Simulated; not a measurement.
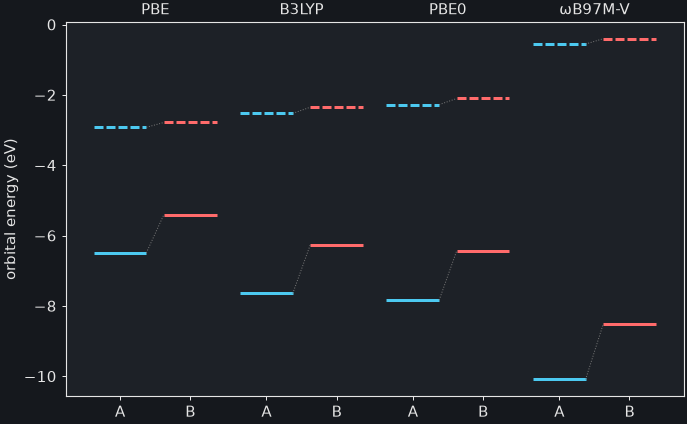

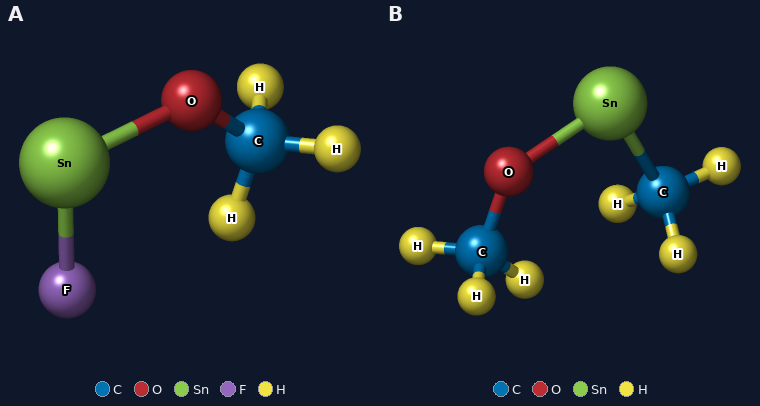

One change: A, CH₃FOSn (SMILES C[O][Sn][F]), becomes B, C₂H₆OSn (SMILES C[O][Sn][CH3]). F on Sn is replaced by CH₃. HOMO (solid) and LUMO (dashed) computed in def2-TZVPP at PBE0-D4/def2-TZVP geometries, both minima by their frequencies, gas phase.

What does the change do to HOMO and LUMO?

PBE: the HOMO rises by 1.09 eV, the LUMO rises by 0.14 eV, and the separation goes from 3.57 to 2.62 eV. B3LYP: the HOMO rises by 1.39 eV, the LUMO rises by 0.18 eV, and the separation goes from 5.12 to 3.91 eV. PBE0: the HOMO rises by 1.40 eV, the LUMO rises by 0.18 eV, and the separation goes from 5.56 to 4.33 eV. ωB97M-V: the HOMO rises by 1.57 eV, the LUMO rises by 0.15 eV, and the separation goes from 9.54 to 8.12 eV.

Do the functionals agree on the effect?

They agree on the direction for both levels; the HOMO shift lies between 1.09 and 1.57 eV and the LUMO shift between 0.14 and 0.18 eV, while the separations themselves differ by up to 6.0 eV between functionals.

Note: core potentials past krypton; spin-orbit coupling is left out, and with Sn it can shift these values; one conformer of each flexible molecule.
